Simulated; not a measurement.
## Electronic structure of C₁₅H₂₁LaO₃S₃ (fac-La(sacac)3) in real space

Input file:

```
crystal:
  periodic: [false, false, false]
  atoms:
    - {symbol: La, position_ang: [0.100580, 0.096876, -0.100205]}
    - {symbol: S, position_ang: [0.015601, -0.490596, 2.785501]}
    - {symbol: C, position_ang: [1.461001, -0.111098, 3.622472]}
    - {symbol: C, position_ang: [1.460490, -0.536581, 5.075599]}
    - {symbol: C, position_ang: [2.617337, 0.535710, 3.147482]}
    - {symbol: C, position_ang: [2.881897, 1.059761, 1.858107]}
    - {symbol: C, position_ang: [4.190454, 1.773082, 1.604255]}
    - {symbol: O, position_ang: [2.078734, 0.987073, 0.863797]}
    - {symbol: H, position_ang: [2.366293, -0.196650, 5.615074]}
    - {symbol: H, position_ang: [0.560709, -0.144783, 5.591109]}
    - {symbol: H, position_ang: [1.398798, -1.642519, 5.144093]}
    - {symbol: H, position_ang: [3.421624, 0.680764, 3.885190]}
    - {symbol: H, position_ang: [4.857824, 1.781966, 2.485436]}
    - {symbol: H, position_ang: [3.982113, 2.818846, 1.295817]}
    - {symbol: H, position_ang: [4.712917, 1.291575, 0.752166]}
    - {symbol: S, position_ang: [-2.783769, 0.006139, 0.493110]}
    - {symbol: C, position_ang: [-3.624016, 1.451257, 0.119408]}
    - {symbol: C, position_ang: [-5.076322, 1.447151, 0.547668]}
    - {symbol: C, position_ang: [-3.152494, 2.609845, -0.525858]}
    - {symbol: C, position_ang: [-1.864709, 2.877672, -1.052231]}
    - {symbol: C, position_ang: [-1.613852, 4.189502, -1.760476]}
    - {symbol: O, position_ang: [-0.869034, 2.075789, -0.983985]}
    - {symbol: H, position_ang: [-5.618455, 2.352116, 0.209715]}
    - {symbol: H, position_ang: [-5.590780, 0.546582, 0.156310]}
    - {symbol: H, position_ang: [-5.142313, 1.384536, 1.653718]}
    - {symbol: H, position_ang: [-3.891784, 3.413306, -0.667256]}
    - {symbol: H, position_ang: [-2.498643, 4.851983, -1.773447]}
    - {symbol: H, position_ang: [-1.296343, 3.985936, -2.804355]}
    - {symbol: H, position_ang: [-0.768392, 4.715790, -1.271318]}
    - {symbol: S, position_ang: [-0.488120, -2.786732, -0.008962]}
    - {symbol: C, position_ang: [-0.113836, -3.626837, -1.453892]}
    - {symbol: C, position_ang: [-0.538276, -5.080379, -1.448339]}
    - {symbol: C, position_ang: [0.528676, -3.154275, -2.613561]}
    - {symbol: C, position_ang: [1.050164, -1.865011, -2.883359]}
    - {symbol: C, position_ang: [1.754918, -1.612687, -4.196741]}
    - {symbol: O, position_ang: [0.980849, -0.869171, -2.081693]}
    - {symbol: H, position_ang: [-0.195548, -5.623391, -2.350977]}
    - {symbol: H, position_ang: [-0.149251, -5.591920, -0.545067]}
    - {symbol: H, position_ang: [-1.644487, -5.148903, -1.390110]}
    - {symbol: H, position_ang: [0.671385, -3.893757, -3.416624]}
    - {symbol: H, position_ang: [1.775767, -2.499873, -4.855758]}
    - {symbol: H, position_ang: [2.795672, -1.283656, -3.995702]}
    - {symbol: H, position_ang: [1.256631, -0.774428, -4.726124]}
basis:
  gaussian: {orbitals: def2-TZVP, fitting: {mean_field: def2-universal-jkfit}, initial_orbitals: start.molden}
hamiltonian: {xc: pbe0, dispersion: d4}
scf: {omitted_lower_state_checks: [starts]}
output: {orbitals: {seedname: orbitals}}
```

Run with:

```sh
dft run in.yaml --threads 2 --pin off --events-out ev --progress --plain --max-ram 32768MiB --backend cuda --devices 0, --max-vram 18GiB
```

Geometry: PBE-D4/def2-SVP; core potentials replace the inner electrons of La.

Level of theory: RKS PBE0-D4/def2-TZVP.

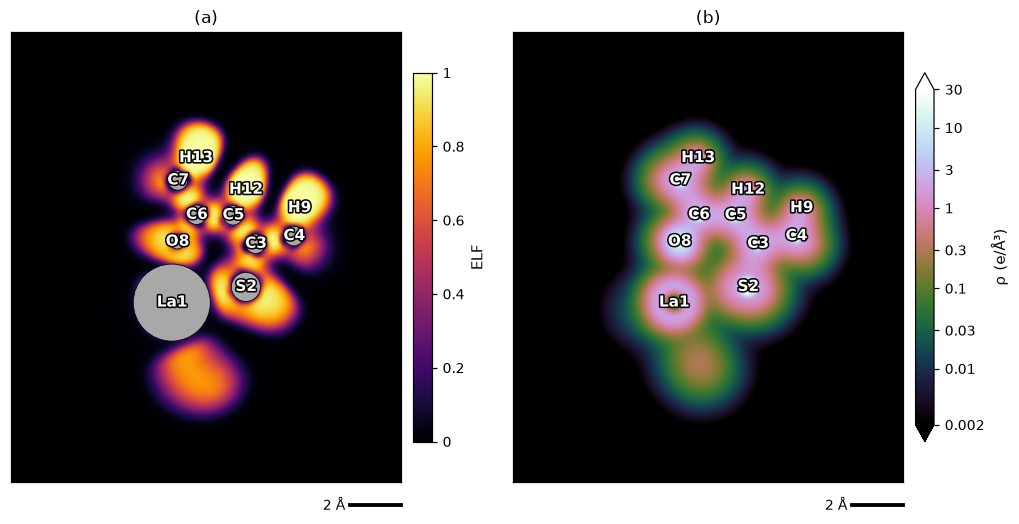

Figure 1. (a) electron localisation function; (b) electron density on the plane of atoms C5, C6 and C7. Grey discs cover the atomic cores in the ELF map.

Question: Describe what can be read from this map.

Answer:
- Atoms in the plane: La, S, C, O and H.
- C–O (1.28 Å): the density is about 2.8 e/Å³ at the midpoint; the ELF peaks at about 0.85 between the atoms (a polar covalent bond).
- C–C (1.41 Å): the density is about 2.1 e/Å³ at the midpoint; the ELF peaks at about 0.95 between the atoms: a covalent bond.
- C–S (1.71 Å): ρ at the midpoint is about 1.4 e/Å³; the ELF peaks at about 0.90 between the atoms, as expected for a covalent bond.
- La–O (2.37 Å): the density is about 0.45 e/Å³ at the midpoint, with its minimum of 0.39 e/Å³ about 1.3 Å from La; the ELF is about 0.20 at the midpoint: a closed-shell, largely ionic contact.
- La–S (2.95 Å): ρ is about 0.26 e/Å³ halfway; the ELF peaks at about 0.95 in the valence shell of S, 1.0 Å from its nucleus, and is about 0.25 at the midpoint: a largely ionic contact.

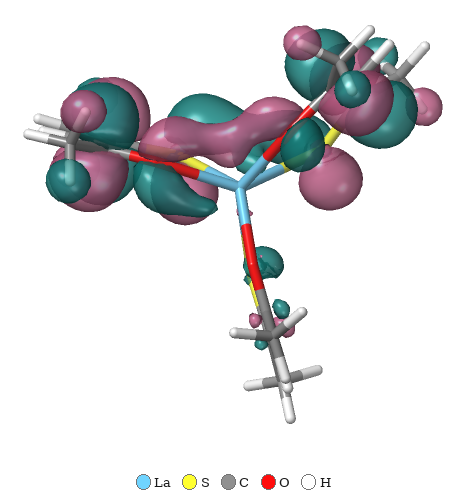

Figure 2. The LUMO at ±0.06 Å⁻³ᐟ² (teal and pink are the two phases), seen across its widest extent.

Question: What is the character of this orbital?

Answer: Its weight (Hirshfeld) is mainly on C3 (about 10 %), C31 (about 10 %), C34 (about 10 %), S30 (about 10 %), C6 (about 5 %) and S2 (about 5 %). It is one of a degenerate set, so its orientation is arbitrary. Its energy is −2.01 eV.

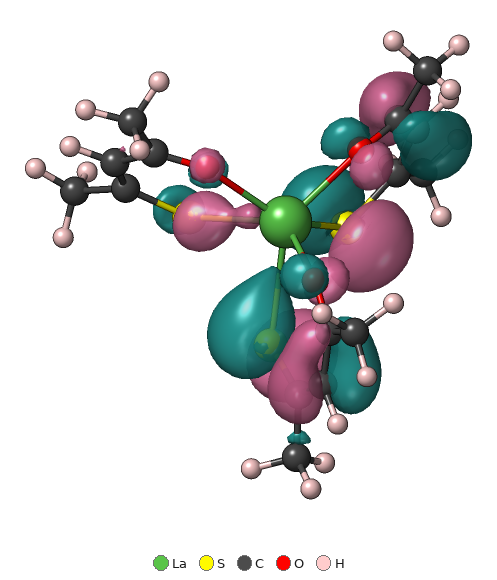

Figure 3. The HOMO−1 at ±0.08 Å⁻³ᐟ² (teal and pink are the two phases), seen at a tilt.

Question: Where does this orbital lie, and at what energy?

Answer: It lies mainly on S2 (about 20 %), S16 (about 20 %), C5 (about 10 %) and C19 (about 5 %). It is one of a degenerate set, so its orientation is arbitrary. Its energy is −6.38 eV.

Timing: the PBE0-D4/def2-TZVP single point behind this (43 atoms in its input) took 5.5 s (wall time) on one NVIDIA H100 GPU, with 2 threads of AMD EPYC 7R13. The host and GPU were shared, and the program was a development build.
